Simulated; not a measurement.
# Resistivity from frozen vibrations: Mg(0001) with 2 thermally displaced layers, 2x2

Aim: the resistivity of Mg at 80 K from frozen thermal displacements between perfect leads.

Calculated with an electronic-structure code; plane-wave DFT, PBE, PAW files; ballistic transport by layer matching (Landauer), zero bias; PAW set soft_1.

## (1) The structure

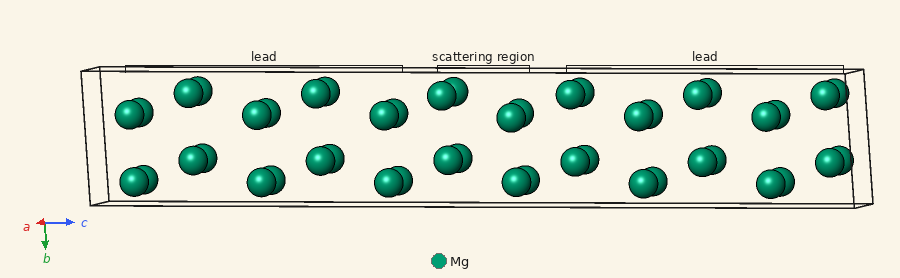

The starting structure, seen from the side, with the c axis across the page (magnesium teal).

The cell holds 48 atoms: 48 Mg. Cell: a = 6.419 Å, b = 6.419 Å, c = 31.262 Å, α = 90.0°, β = 90.0°, γ = 120.0°. It derives from Mg. Regions: lead, 40 atoms (40 Mg); scattering region, 8 atoms (8 Mg). The structure is stacked along c, and the current runs across the ab planes.

## (2) With 2 displaced layers

Each atom of 2 layers is moved at random, by amounts drawn from a normal law 0.0686 Å wide in each direction from the Debye model (400 K) at 80 K. The layers about the cell's end stay perfect and serve as the lead. Disorder leaves little or no symmetry, which makes such runs dear. Energies from -0.05 to 0.05 eV in steps of 0.05 eV are too few for the program's thermal sum, so it prints no conductance; for a metal the transmission near the Fermi level serves, at a fraction of the cost.

input.yaml

```yaml
crystal:
  lattice:
    - [6.41854, 0.0, 0.0]
    - [-3.20927, 5.5586186952, 0.0]
    - [0.0, 0.0, 31.26198]
  atoms:
    - { symbol: Mg, position: [0.1666666667, 0.3333333333, 0.0416666667] }
    - { symbol: Mg, position: [0.1666666667, 0.8333333333, 0.0416666667] }
    - { symbol: Mg, position: [0.6666666667, 0.3333333333, 0.0416666667] }
    - { symbol: Mg, position: [0.6666666667, 0.8333333333, 0.0416666667] }
    - { symbol: Mg, position: [0.3333333333, 0.1666666667, 0.125] }
    - { symbol: Mg, position: [0.3333333333, 0.6666666667, 0.125] }
    - { symbol: Mg, position: [0.8333333333, 0.1666666667, 0.125] }
    - { symbol: Mg, position: [0.8333333333, 0.6666666667, 0.125] }
    - { symbol: Mg, position: [0.1666666667, 0.3333333333, 0.2083333333] }
    - { symbol: Mg, position: [0.1666666667, 0.8333333333, 0.2083333333] }
    - { symbol: Mg, position: [0.6666666667, 0.3333333333, 0.2083333333] }
    - { symbol: Mg, position: [0.6666666667, 0.8333333333, 0.2083333333] }
    - { symbol: Mg, position: [0.3333333333, 0.1666666667, 0.2916666667] }
    - { symbol: Mg, position: [0.3333333333, 0.6666666667, 0.2916666667] }
    - { symbol: Mg, position: [0.8333333333, 0.1666666667, 0.2916666667] }
    - { symbol: Mg, position: [0.8333333333, 0.6666666667, 0.2916666667] }
    - { symbol: Mg, position: [0.1666666667, 0.3333333333, 0.375] }
    - { symbol: Mg, position: [0.1666666667, 0.8333333333, 0.375] }
    - { symbol: Mg, position: [0.6666666667, 0.3333333333, 0.375] }
    - { symbol: Mg, position: [0.6666666667, 0.8333333333, 0.375] }
    - { symbol: Mg, position: [0.3338617685, 0.1650368803, 0.4597381801] }
    - { symbol: Mg, position: [0.3311498143, 0.6600580785, 0.4591265371] }
    - { symbol: Mg, position: [0.8531076465, 0.1783508666, 0.4567896025] }
    - { symbol: Mg, position: [0.8159686128, 0.6589772887, 0.458423987] }
    - { symbol: Mg, position: [0.1404759209, 0.3306340862, 0.538933606] }
    - { symbol: Mg, position: [0.1554856875, 0.8266187746, 0.5409728229] }
    - { symbol: Mg, position: [0.6774953926, 0.3461948892, 0.5413847099] }
    - { symbol: Mg, position: [0.6771629772, 0.825126783, 0.5424377477] }
    - { symbol: Mg, position: [0.3333333333, 0.1666666667, 0.625] }
    - { symbol: Mg, position: [0.3333333333, 0.6666666667, 0.625] }
    - { symbol: Mg, position: [0.8333333333, 0.1666666667, 0.625] }
    - { symbol: Mg, position: [0.8333333333, 0.6666666667, 0.625] }
    - { symbol: Mg, position: [0.1666666667, 0.3333333333, 0.7083333333] }
    - { symbol: Mg, position: [0.1666666667, 0.8333333333, 0.7083333333] }
    - { symbol: Mg, position: [0.6666666667, 0.3333333333, 0.7083333333] }
    - { symbol: Mg, position: [0.6666666667, 0.8333333333, 0.7083333333] }
    - { symbol: Mg, position: [0.3333333333, 0.1666666667, 0.7916666667] }
    - { symbol: Mg, position: [0.3333333333, 0.6666666667, 0.7916666667] }
    - { symbol: Mg, position: [0.8333333333, 0.1666666667, 0.7916666667] }
    - { symbol: Mg, position: [0.8333333333, 0.6666666667, 0.7916666667] }
    - { symbol: Mg, position: [0.1666666667, 0.3333333333, 0.875] }
    - { symbol: Mg, position: [0.1666666667, 0.8333333333, 0.875] }
    - { symbol: Mg, position: [0.6666666667, 0.3333333333, 0.875] }
    - { symbol: Mg, position: [0.6666666667, 0.8333333333, 0.875] }
    - { symbol: Mg, position: [0.3333333333, 0.1666666667, 0.9583333333] }
    - { symbol: Mg, position: [0.3333333333, 0.6666666667, 0.9583333333] }
    - { symbol: Mg, position: [0.8333333333, 0.1666666667, 0.9583333333] }
    - { symbol: Mg, position: [0.8333333333, 0.6666666667, 0.9583333333] }
kpoints:
  mp_grid: { grid: [4, 4, 1] }
hamiltonian:
  xc: pbe
  pseudopotentials: { kind: paw, paw: { folder: soft_1 } }
scf:
  occupations: { method: fermi_dirac, width: 0.1 }
output:
  transmission: { leads: [[0, 8]], kmesh: [8, 8], e_range: [-0.05, 0.05], de: 0.05 }
  write_potential: true
  write_density: true
  volumetric_format: npy
  elf: true
```

Run with:

```bash
dft run input.yaml --threads 4 --pin off --max-ram 15360MiB --backend cpu --events-out ev --progress --plain --runs-dir out
```

Numbers of over 12 decimals in the logs are rounded to 6 here.

Log:

```text
Engine: dft, aarch64-unknown-linux-gnu
Pseudopotentials: kind: paw
Pseudopotential: Mg, paw, valence charge 10, recommended cutoff 420 eV (normal), soft_1/Mg.paw
Functional definition: PBE
  parameter kappa = 0.804
  parameter beta = 0.066725
  exchange = pbe_x(kappa = kappa, mu = beta*pi^2/3)
  correlation = pbe_c(beta = beta)
Crystal: 48 atoms, lattice volume = 1115.372 Å³
Basis set: ecut = 420 eV, 21885 PW (Γ)
Bands: 288, of which v1, the nominal top of the filled ones, is band 240 counted from 1 (239 counted from 0)
Symmetry: 1 space group operations
Space group: P1 (ITA 1), of the structure as read, at distance tolerance 1.0e-4 Å
k-points: 10 of 16 (time reversal used)
Non-local potential: Mg, projectors of the file, l = 0: 3, l = 1: 2, l = 2: 1
PAW form: soft (Blöchl's): semilocal exchange-correlation on the pseudo side does not see the compensation charge
PAW one-centre angular grid: Mg, 110 points (default); XC on 64 Gauss nodes
Initial density: superposition of atomic densities (chi_scale 0.1, normalization cell)
Initial wavefunctions: pseudopotential atomic-orbital guess
Functional: x = pbe(κ = 0.804, μ = 0.219515), c = pbe(β = 0.066725)
SCF iter   1: F=—  HF=-92343.574409 eV  |F-HF|=—  |Δ(HF+E_count)|=         —  Δρ=1.32e-2  dr2=2.65e0  ethr=3.10e-3  ⟨swp⟩=10.5  Hψ=13789  notcnv=0  defer=6
preconditioner: auto → Kerker (q_TF=auto, 2.371 Å⁻¹)  [metal: Δε(μ)=0.129 eV  Ē_g=4.830 eV  σ=0.100 eV  W_gap=0.30  n_scr=268 (ndim 8)  ℏωp=10.9 eV  f_vac=0.000  D(μ)=14.09/eV (n_scr^D=68)]
SCF iter   2: F=—  HF=-92343.556346 eV  |F-HF|=—  |Δ(HF+E_count)|=   1.81e-2  Δρ=9.49e-3  dr2=1.40e0  ethr=5.52e-4  ⟨swp⟩=1.1  Hψ=3326  notcnv=0  defer=14
SCF iter   3: F=—  HF=-92343.298715 eV  |F-HF|=—  |Δ(HF+E_count)|=   2.58e-1  Δρ=1.75e-3  dr2=3.69e-2  ethr=2.91e-4  ⟨swp⟩=2.0  Hψ=3109  notcnv=0  defer=14
SCF iter   4: F=—  HF=-92343.295024 eV  |F-HF|=—  |Δ(HF+E_count)|=   3.69e-3  Δρ=1.66e-4  dr2=3.33e-4  ethr=7.69e-6  ⟨swp⟩=1.7  Hψ=3576  notcnv=0  defer=14
SCF iter   5: F=—  HF=-92343.294667 eV  |F-HF|=—  |Δ(HF+E_count)|=   3.57e-4  Δρ=5.96e-5  dr2=5.65e-5  ethr=6.95e-8  ⟨swp⟩=2.0  Hψ=5236  notcnv=0  defer=14
SCF iter   6: F=—  HF=-92343.294750 eV  |F-HF|=—  |Δ(HF+E_count)|=   8.24e-5  Δρ=2.51e-5  dr2=1.19e-5  ethr=1.18e-8  ⟨swp⟩=1.0  Hψ=2807  notcnv=0  defer=14
SCF iter   7: F=—  HF=-92343.294750 eV  |F-HF|=—  |Δ(HF+E_count)|=   2.47e-7  Δρ=3.58e-6  dr2=1.21e-7  ethr=2.48e-9  ⟨swp⟩=2.0  Hψ=3172  notcnv=0  defer=14
SCF iter   8: F=-92343.294750 eV  HF=-92343.294750 eV  |F-HF|=2.52e-9  |Δ(HF+E_count)|=   7.23e-8  Δρ=5.34e-7  dr2=6.18e-9  ethr=2.08e-11  ⟨swp⟩=9.8  Hψ=9204  notcnv=0
SCF 1 converged in 8 iterations: F = -92343.294750 eV  dr2 = 6.18e-9
  greatest PAW one-centre occupation: 1.000 electrons in one spin orbital (limit 2), on the Mg atom at site 24 (counted from 0), in its partial waves of l = 0
transmission: 161 of 1598 steps passed
transmission: 320 of 1598 steps passed
[...]
transmission: 1598 of 1598 steps passed
SCF converged after 8 iterations
Free energy (F): -92343.294750 eV
Harris-Foulkes:  -92343.294750 eV  (|F-HF|=2.52e-9)
Internal energy: -92342.823200 eV  (E = F + TS)
E sigma→0 (E₀):  -92343.058975 eV
Entropy (-TS):   -0.471550 eV (-9.824 meV/atom)
Fermi energy:    5.547994 eV
--- Per-component energies (eV) ---
  E_band       = -17229.544562
  E_kinetic    = 3314.272172
  E_local      = -82534.474594  (includes V_loc(G=0)·N_el)
  E_nonlocal   = 9384.132667
  E_hartree    = 28165.805138
  E_xc         = -1241.980714
  E_vxc        = -1601.865965  (∫ρ·V_xc dr)
  E_paw        = -14466.374197  (= ΣΔE_a)
  E_vpaw       = -2123.214563  (= ΣTr[D̂ρ^β])
  E_aug_tail   = -0.007029  (compensation charges beyond the density's cutoff)
  E_ewald      = -34964.196643
  E_smearing   = -0.471550  (= −TS)
  E_closure    = -0.000000  (closes the sum)
  Σ components = -92343.294750   (vs F -92343.294750, Δ=0.00e0)
--- Band table (eV; the first three rows and the last of 10) ---
  k-point 0: bands = [... 236 lower, 4.4226, 4.4247, 4.4303, 4.4358, 4.4447, 5.0500, 5.0550, 5.0633, ... 44 higher]
  k-point 1: bands = [... 236 lower, 4.9226, 4.9340, 4.9546, 4.9612, 5.5854, 5.6000, 5.6055, 5.6086, ... 44 higher]
  k-point 2: bands = [... 236 lower, 5.7270, 5.7303, 5.7501, 5.7555, 6.4939, 6.5186, 6.7865, 6.8162, ... 44 higher]
  k-point 9: bands = [... 236 lower, 5.7308, 5.7370, 5.7486, 5.7491, 6.4983, 6.5126, 6.7909, 6.8124, ... 44 higher]
--- Transmission ---
  basis      : 313 plane waves across, 47 finite elements along
  points     : 34, standing for a mesh of 8 x 8
  energies   : 3 from -0.050000 to 0.050000 eV about the Fermi level, 0.050000 eV apart; the leads are filled to 0.000000 eV, and channels, transmission and decay are at 0.000000 eV
  crystal 0  : Mg8, at the sites [0, 8], period 5.2103 Å, over 26.05 Å; its Hamiltonian steps by up to 3.4 meV
    offset         : up to 0.0000 Å between an atom of the period and one for which it stands
    channels       : 3.765625e0 a spin
    conductance    : none, the energies end too early or step too widely for 300 K: set another output.transmission.e_range or a lower de, or, where they end at an eighth of basis.ecutwfc, a higher one
  junction   : crystal 0 to crystal 0, 0.70 to 26.75 Å
    transmission   : 3.737050e0 a spin
    conductance    : none, the energies end too early or step too widely for 300 K: set another output.transmission.e_range or a lower de, or, where they end at an eighth of basis.ecutwfc, a higher one
```

Elapsed: 8.7 min, on 4 threads of Arm Neoverse V2, shared host; peak memory 6 GiB.

Reading the cycles: dr2 is the Hartree energy of the density residual (eV), the measure of convergence; HF is the Harris–Foulkes estimate of the energy, which meets the free energy F at convergence.

This step gave:

```
free energy                                    : -92343.2947 eV
energy at zero smearing                        : -92343.0590 eV
Fermi energy                                   : 5.548 eV
cell area                                      : 35.68 Å²
transmission per spin nearest the Fermi level  : 3.737
open channels per spin nearest the Fermi level : 3.766
step of the lead's potential                   : 3.4 meV
```

Per spin. The transmission, zone mean by energy, zero at the Fermi level:

| energy (eV) | transmission, zone mean |
| --- | --- |
| -0.0500 | 3.74 |
| 0.0000 | 3.74 |
| 0.0500 | 3.63 |

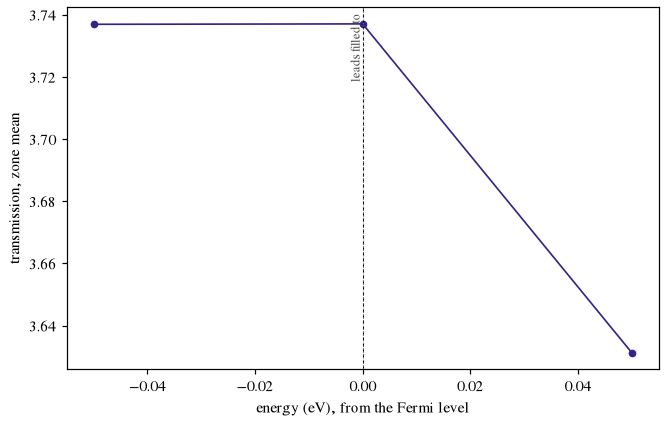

Transmission, zone mean against energy.

Per spin. The open channels, zone mean, lead by energy, zero at the Fermi level:

| energy (eV) | open channels, zone mean, lead |
| --- | --- |
| -0.0500 | 3.77 |
| 0.0000 | 3.77 |
| 0.0500 | 3.67 |

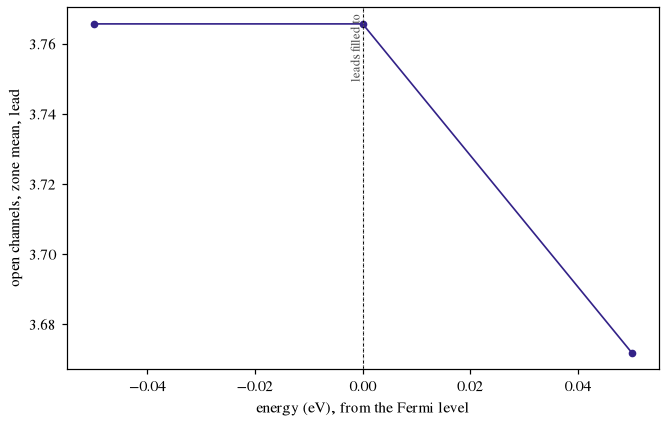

Open channels, zone mean, lead, plotted against energy.

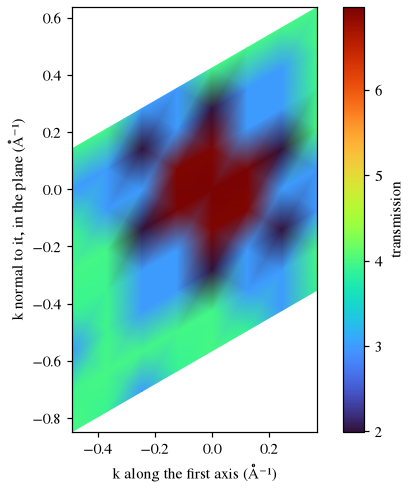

Transmission over k1 and k2. At 0.0000 eV from the Fermi level.

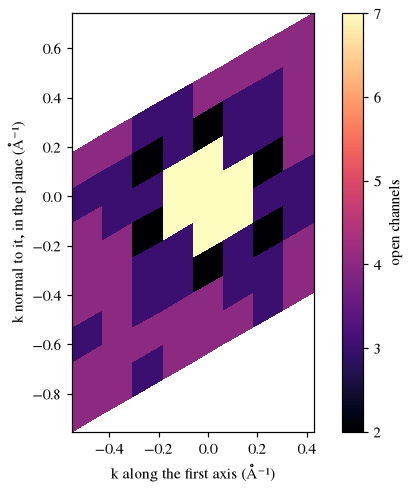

Open channels over k1 and k2. At 0.0000 eV from the Fermi level.

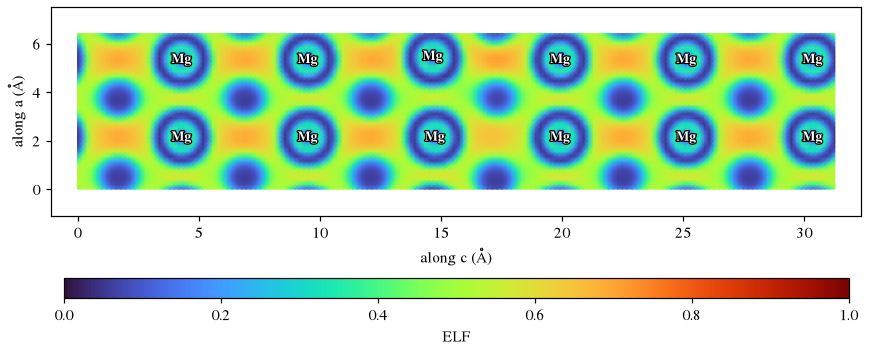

ELF in the ca plane at fractional y = 0.165, with atoms of Mg within 0.2 Å of it. It is the smooth field of the valence electrons, not physical close to the nuclei.

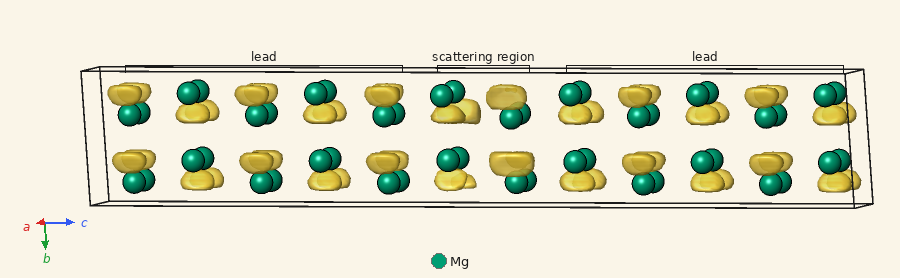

Surface of ELF = 0.65.

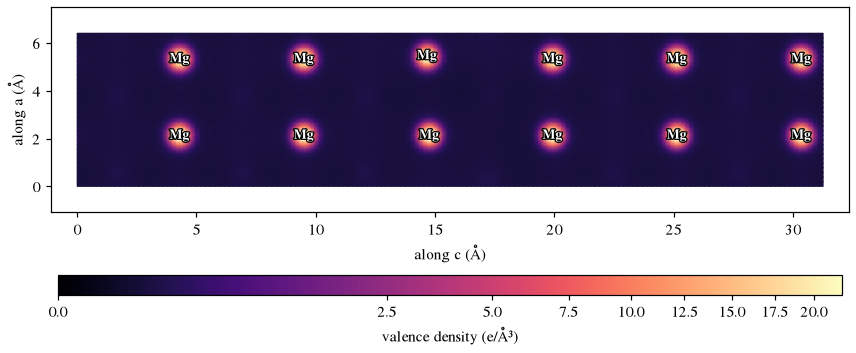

Valence density in the ca plane at fractional y = 0.165, with atoms of Mg within 0.2 Å of it. It is the smooth field of the valence electrons, not physical close to the nuclei. The colour scale is stretched toward low values.

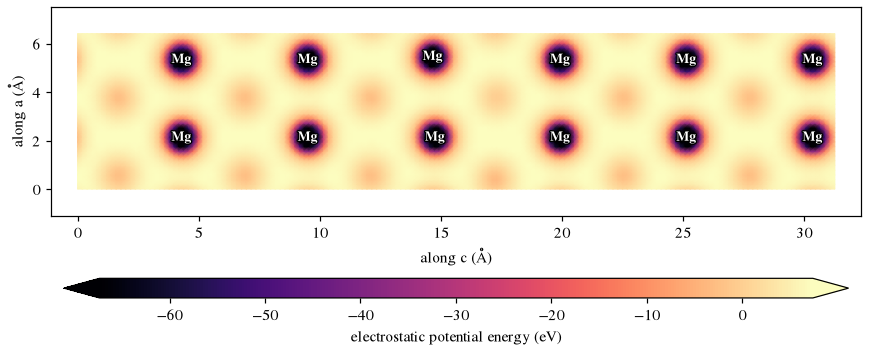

Electrostatic potential energy in the ca plane at fractional y = 0.165, with atoms of Mg within 0.2 Å of it. With pseudopotentials it is smooth inside the atoms' cores, unlike the true potential.

Over the solved energies the transmission per spin lies between 3.63 and 3.74, out of 3.73 channels of the lead on average (up to 3.77).

(Part 1 of 2 ends here.)

[Logs are printed without paths, hosts, clocks, repeated set-up lines and the standing remarks that a program may print on its own settings, such as how far it seeks lower states.]

[Hosts, paths, dates, database ids (printed as entryN), source tags and the programs' standing remarks are cut or masked in the printed files.]
